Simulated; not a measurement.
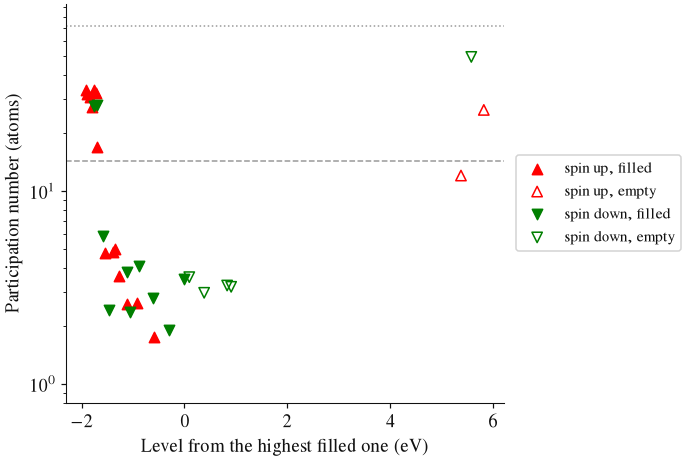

Levels near the gap of a 72-atom cell against the number of atoms over which each spreads (dotted: all atoms; dashed: a fifth of them). Host SiO₂ with Na on a site of Si and Na on a site of Si.

System: Si22Na2O48 (defect cell), 72 atoms in the cell.

Level of theory: DFT, r2SCAN, PAW, plane waves, one k point, (0.25, 0.25, 0.25), 500 eV cutoff, Fermi-Dirac smearing of 0.01 eV.

> Which of these levels are localised (under the dashed line)?

20 of the 31 levels shown spread over less than a fifth of the cell; the most localised are −1.46 eV (spin down, filled, over about 2 atoms, mostly O), −1.11 eV (spin up, filled, over about 3 atoms, mostly O), −1.05 eV (spin down, filled, over about 2 atoms, mostly O), −0.92 eV (spin up, filled, over about 3 atoms, mostly O), −0.60 eV (spin up, filled, over about 2 atoms, mostly O) and −0.31 eV (spin down, filled, over about 2 atoms, mostly O).

> What is the spin state?

The cell's moment is 4.0 μB.

One k point in a finite cell, so levels carry errors of tenths of an eV.

Cost: a run of the r2SCAN single point behind this (72 atoms in its input) took 7.1 s (wall time) on one NVIDIA GB200 GPU, with 8 threads of Arm Neoverse V2. The host was shared, so the time is rough. The program was a development build.
